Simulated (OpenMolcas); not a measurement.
# Excited-state calculation of CH₇NOSi (part 1 of 3)

System: CH₇NOSi.
Method: CASPT2/ANO-S-VDZ (OpenMolcas 26.06).

The geometry comes from this level: PBE0-D4/def2-TZVP.

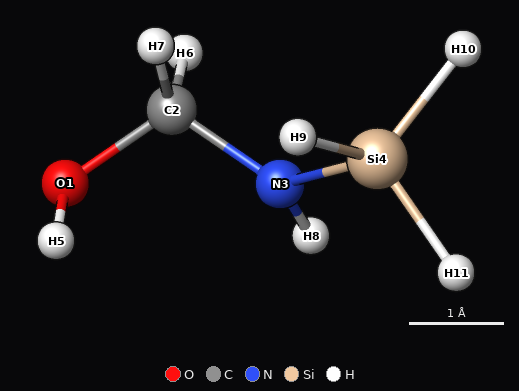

The input geometry (ball-and-stick view, seen at a tilt; atoms are numbered from 1 in the order of the input). Bond lengths as drawn: C–H 1.09 to 1.10 Å, C–N 1.43 Å, C–O 1.41 Å, H–N 1.01 Å, H–O 0.96 Å, H–Si 1.49 Å and N–Si 1.72 Å.

The input
```
&GATEWAY
COORD
11
angstrom
O       -1.208000       1.808500      -0.668400
C       -0.009800       1.197800      -0.260600
N        0.021500      -0.204300      -0.552200
Si       0.472500      -1.425900       0.571200
H       -1.930700       1.291100      -0.299300
H        0.776900       1.753100      -0.781300
H        0.150800       1.320600       0.820400
H        0.033200      -0.410500      -1.539700
H       -0.212700      -1.140500       1.860100
H        1.934400      -1.515500       0.858100
H        0.037100      -2.731600       0.012700
BASIS
ANO-S-VDZ
GROUP
NoSym
&SEWARD
&RASSCF
FILEORB
$CurrDir/step2.RasOrb
SPIN
1
NACTEL
8 0 0
INACTIVE
17
RAS2
7
CIROOT
3 3 1
TIGHT
1e-8 1e-5
ORBLISTING
Nothing
&CASPT2
RMULTISTATE
all
IPEA
0.25
SHIFT
0.1
```

Launch command:
```bash
export MOLCAS_MEM=1860
pymolcas step10.inp > step10.log
```

Output
```
--- Start Module: gateway ---

                                              &GATEWAY

                       available to each process: 1.9 GB of memory, 1 thread

++    Symmetry information:
      ---------------------

                    Character Table for C1

                             E
                    a        1  x, y, xy, Rz, z, xz, Ry, yz, Rx, I
--

++    Basis set information:
      ----------------------

      Basis set label: O.ANO-S...3S2P.

      Electronic valence basis set:
      ------------------
      Associated Effective Charge   8.000000 au
      Associated Actual Charge      8.000000 au
      Nuclear Model: Point charge

      Shell  nPrim  nBasis  Cartesian Spherical Contaminant
         s      10       3        X
         p       6       2        X

      Basis set label: C.ANO-S...3S2P.

      Electronic valence basis set:
      ------------------
      Associated Effective Charge   6.000000 au
      Associated Actual Charge      6.000000 au
      Nuclear Model: Point charge

      Shell  nPrim  nBasis  Cartesian Spherical Contaminant
         s      10       3        X
         p       6       2        X

      Basis set label: N.ANO-S...3S2P.

      Electronic valence basis set:
      ------------------
      Associated Effective Charge   7.000000 au
      Associated Actual Charge      7.000000 au
      Nuclear Model: Point charge

      Shell  nPrim  nBasis  Cartesian Spherical Contaminant
         s      10       3        X
         p       6       2        X

      Basis set label: SI.ANO-S...4S3P.

      Electronic valence basis set:
      ------------------
      Associated Effective Charge  14.000000 au
      Associated Actual Charge     14.000000 au
      Nuclear Model: Point charge

      Shell  nPrim  nBasis  Cartesian Spherical Contaminant
         s      13       4        X
         p      10       3        X

      Basis set label: H.ANO-S...2S.

      Electronic valence basis set:
      ------------------
      Associated Effective Charge   1.000000 au
      Associated Actual Charge      1.000000 au
      Nuclear Model: Point charge

      Shell  nPrim  nBasis  Cartesian Spherical Contaminant
         s       7       2        X
--

++    Molecular structure info:
      -------------------------

                    ************************************************
                    **** Cartesian Coordinates / bohr, angstrom ****
                    ************************************************

     Center  Label                x              y              z                     x              y              z
        1      O1              -2.282789       3.417570      -1.263093             -1.208000       1.808500      -0.668400
        2      C2              -0.018519       2.263514      -0.492463             -0.009800       1.197800      -0.260600
        3      N3               0.040629      -0.386071      -1.043507              0.021500      -0.204300      -0.552200
        4      SI4              0.892896      -2.694560       1.079412              0.472500      -1.425900       0.571200
        5      H5              -3.648494       2.439825      -0.565595             -1.930700       1.291100      -0.299300
        6      H6               1.468128       3.312879      -1.476443              0.776900       1.753100      -0.781300
        7      H7               0.284971       2.495572       1.550331              0.150800       1.320600       0.820400
        8      H8               0.062739      -0.775733      -2.909611              0.033200      -0.410500      -1.539700
        9      H9              -0.401945      -2.155233       3.515080             -0.212700      -1.140500       1.860100
       10      H10              3.655486      -2.863880       1.621574              1.934400      -1.515500       0.858100
       11      H11              0.070109      -5.161976       0.024000              0.037100      -2.731600       0.012700

                    ***************************************
                    *    InterNuclear Distances / bohr    *
                    ***************************************

               1 O1            2 C2            3 N3            4 SI4           5 H5            6 H6
    1 O1       0.000000
    2 C2       2.655680        0.000000
    3 N3       4.462530        2.706926        0.000000
    4 SI4      7.275331        5.280527        3.249964        0.000000
    5 H5       1.818691        3.634990        4.671587        7.049269        0.000000
    6 H6       3.758438        2.068696        3.988410        6.553824        5.269885        0.000000
    7 H7       3.919034        2.078212        3.884787        5.246791        4.466811        3.351002
    8 H8       5.079007        3.884100        1.906481        4.503706        5.441275        4.554759
    9 H9       7.577904        5.977686        4.909838        2.810688        6.950291        7.636276
   10 H10      9.112685        6.652641        5.129267        2.820375        9.287687        7.248075
   11 H11      8.988956        7.443956        4.893844        2.806958        8.483102        8.719458

               7 H7            8 H8            9 H9           10 H10          11 H11
    7 H7       0.000000
    8 H8       5.535514        0.000000
    9 H9       5.095299        6.587534        0.000000
   10 H10      6.331602        6.148157        4.533243        0.000000
   11 H11      7.811139        5.276861        4.631520        4.548452        0.000000

                    *******************************************
                    *    InterNuclear Distances / angstrom    *
                    *******************************************

               1 O1            2 C2            3 N3            4 SI4           5 H5            6 H6
    1 O1       0.000000
    2 C2       1.405325        0.000000
    3 N3       2.361469        1.432444        0.000000
    4 SI4      3.849939        2.794335        1.719807        0.000000
    5 H5       0.962410        1.923554        2.472097        3.730312        0.000000
    6 H6       1.988880        1.094707        2.110576        3.468134        2.788703        0.000000
    7 H7       2.073863        1.099742        2.055741        2.776482        2.363734        1.773274
    8 H8       2.687695        2.055377        1.008866        2.383258        2.879399        2.410275
    9 H9       4.010054        3.163255        2.598175        1.487352        3.677936        4.040943
   10 H10      4.822225        3.520426        2.714291        1.492478        4.914832        3.835516
   11 H11      4.756751        3.939172        2.589711        1.485378        4.489064        4.614139

               7 H7            8 H8            9 H9           10 H10          11 H11
    7 H7       0.000000
    8 H8       2.929268        0.000000
    9 H9       2.696316        3.485973        0.000000
   10 H10      3.350539        3.253465        2.398889        0.000000
   11 H11      4.133477        2.792394        2.450895        2.406937        0.000000

                    **************************************
                    *    Valence Bond Angles / degree    *
                    **************************************
                          Atom centers                 Phi
                      2 C2       1 O1       5 H5       107.18
                      1 O1       2 C2       3 N3       112.64
                      1 O1       2 C2       6 H6       104.73
                      1 O1       2 C2       7 H7       111.18
                      3 N3       2 C2       6 H6       112.58
                      3 N3       2 C2       7 H7       107.83
                      6 H6       2 C2       7 H7       107.82
                      2 C2       3 N3       8 H8       113.55
                      9 H9       4 SI4     10 H10      107.23
                      9 H9       4 SI4     11 H11      111.07
                     10 H10      4 SI4     11 H11      107.86

           ***************************************************************
           *              Valence Dihedral Angles / degree               *
           ***************************************************************
                    Atom centers                       Phi1     Phi2     Theta
           5 H5       1 O1       2 C2       6 H6        107.18   104.73   174.46
           5 H5       1 O1       2 C2       7 H7        107.18   111.18   -69.36
           3 N3       2 C2       1 O1       5 H5        112.64   107.18    51.79
           1 O1       2 C2       3 N3       8 H8        112.64   113.55    66.37
           6 H6       2 C2       3 N3       8 H8        112.58   113.55   -51.78
           7 H7       2 C2       3 N3       8 H8        107.83   113.55  -170.59
--

            Nuclear Potential Energy            173.72816035 au

--- Stop Module: gateway /rc=_RC_ALL_IS_WELL_ ---

--- Start Module: seward ---

                                              &SEWARD

                       available to each process: 1.9 GB of memory, 1 thread

               SEWARD will generate:
                  Multipole Moment integrals up to order  2
                  Kinetic Energy integrals
                  Nuclear Attraction integrals (point charge)
                  One-Electron Hamiltonian integrals
                  Velocity integrals
                  Orbital angular momentum around ( -0.1257  -0.0220  -0.1136 )
                  Velocity quadrupole around ( -0.1257  -0.0220  -0.1136 )
                  Two-Electron Repulsion integrals

                   Integrals are discarded if absolute value <: 1.00E-14
                   Integral cutoff threshold is set to       <: 1.00E-16

            Nuclear Potential Energy            173.72816035 au

      Basis set specifications :
      Symmetry species         a
      Basis functions           54

--- Stop Module: seward /rc=_RC_ALL_IS_WELL_ ---

--- Start Module: rasscf ---

                                              &RASSCF

                       available to each process: 1.9 GB of memory, 1 thread

      Header of the ONEINT file:
      --------------------------

      OrdInt status: non-squared

      Cartesian coordinates in angstrom:
      -----------------------------------------------------
      No.  Label        X            Y            Z
      -----------------------------------------------------
       1   O1        -1.20800000   1.80850000  -0.66840000
       2   C2        -0.00980000   1.19780000  -0.26060000
       3   N3         0.02150000  -0.20430000  -0.55220000
       4   SI4        0.47250000  -1.42590000   0.57120000
       5   H5        -1.93070000   1.29110000  -0.29930000
       6   H6         0.77690000   1.75310000  -0.78130000
       7   H7         0.15080000   1.32060000   0.82040000
       8   H8         0.03320000  -0.41050000  -1.53970000
       9   H9        -0.21270000  -1.14050000   1.86010000
      10   H10        1.93440000  -1.51550000   0.85810000
      11   H11        0.03710000  -2.73160000   0.01270000
      -----------------------------------------------------
      Nuclear repulsion energy =  173.72816035

++    Wave function specifications:
      -----------------------------

      Number of closed shell electrons          34
      Number of electrons in active shells       8
      Max number of holes in RAS1 space          0
      Max nr of electrons in RAS3 space          0
      Number of inactive orbitals               17
      Number of active orbitals                  7
      Number of secondary orbitals              30
      Spin quantum number                      0.0
      State symmetry                             1
--

++    Orbital specifications:
      -----------------------

      Symmetry species                           1
                                                 a
      Frozen orbitals                            0
      Inactive orbitals                         17
      Active orbitals                            7
      RAS1 orbitals                              0
      RAS2 orbitals                              7
      RAS3 orbitals                              0
      Secondary orbitals                        30
      Deleted orbitals                           0
      Number of basis functions                 54
--

++    CI expansion specifications:
      ----------------------------

      Number of CSFs                           490
      Number of spin combinations              630
      Number of determinants                  1225
      Number of root(s) required                 3
      Root chosen for geometry opt.              3
      CI roots used                              1     2     3
      weights                                0.333 0.333 0.333
      highest root included in the CI            3
      max. size of the explicit Hamiltonian    200
--

++    Optimization specifications:
      ----------------------------

      RASSCF algorithm: Conventional
      Maximum number of macro iterations       200
      Maximum number of SX iterations          100
      Threshold for RASSCF energy            1.000E-08
      Threshold for max MO rotation          1.000E-01
      Threshold for max BLB element          1.000E-04
      Level shift parameter                  5.000E-01
      Make Quasi-Newton update
--

      The MO-coefficients are taken from the file:
      step2.RasOrb
      Title: RASSCF average (pseudo-natural) orbitals

      Total molecular charge    0.00

      ************************************************************************************************************************
      *                                            Wave function control section                                             *
      ************************************************************************************************************************

                                         RASSCF iterations: Energy and convergence statistics
                                         ----------------------------------------------------

          iter iter root      energy       change     param      element    value   shift minimum  type update hh:mm:ss
 Nr of preliminary CI iterations:   6
        1   1    4    0  -459.90930969    0.00E+00  -8.06E-05   21  26 1 -4.70E-06   0.31   0.00    SX    NO    0:00:00
        2   1    4    0  -459.90930969   -9.85E-10  -4.51E-05   17  21 1 -2.30E-06   0.31   0.00    SX    NO    0:00:00
        3   1    3    0  -459.90930969   -3.38E-10  -2.76E-05   17  21 1 -1.92E-06   0.31   0.00    SX    NO    0:00:00
        4   1    3    0  -459.90930969   -1.78E-10  -1.82E-05   24  26 1 -1.75E-06   0.31   0.00    SX    NO    0:00:00
      Convergence after  4 iterations
        5   1    3    0  -459.90930969   -1.17E-10  -1.82E-05   24  26 1 -1.63E-06   0.31   0.00    SX    NO    0:00:00
```

Timing: the OpenMolcas run behind this (11 atoms in its input) took 4.5 s of wall time on one thread of Intel Xeon 6975P-C (Granite Rapids). The host was shared, so the time is rough.
